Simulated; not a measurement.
# Emission and its phonon sideband, S = 17.5

A model of a colour centre with displaced harmonic modes; the modes are chosen for illustration and stand for no material. The left panel shows one vibration and how strongly an electronic transition excites it, the right one the spectrum that follows at 300 K. The transition without any vibration lies at 4.124 eV (dashed).

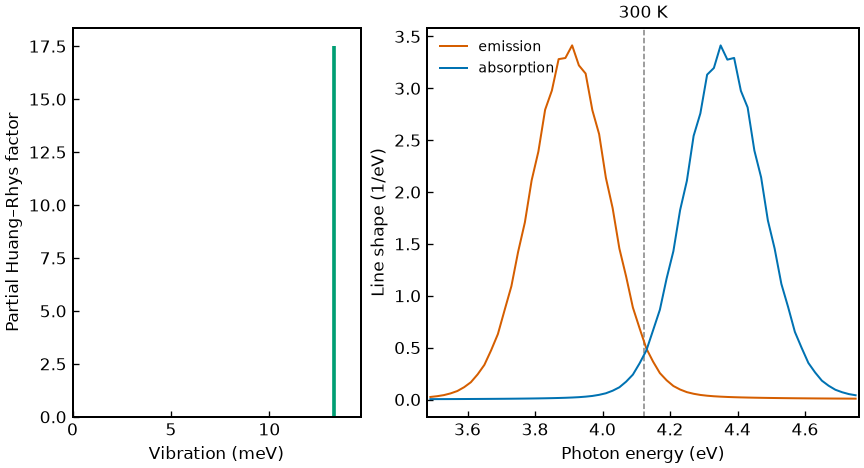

The Huang–Rhys factor is 17.50, the mean number of quanta that the transition leaves behind at low temperature, and the relaxation energy 0.23 eV. At absolute zero the zero-phonon line has a share exp(−17.50) = 2.5 × 10⁻⁸ of the line shape, before the factor of the photon energy that emission and absorption add, so the spectrum is all sideband. Emission peaks at 3.910 eV and absorption at 4.350 eV, on either side of the zero-phonon line.

Values given without a source come from calculations.

The run (sum-sidebands (post-processing)) took 0.18 s on 1 thread of Arm Neoverse N1, shared host.
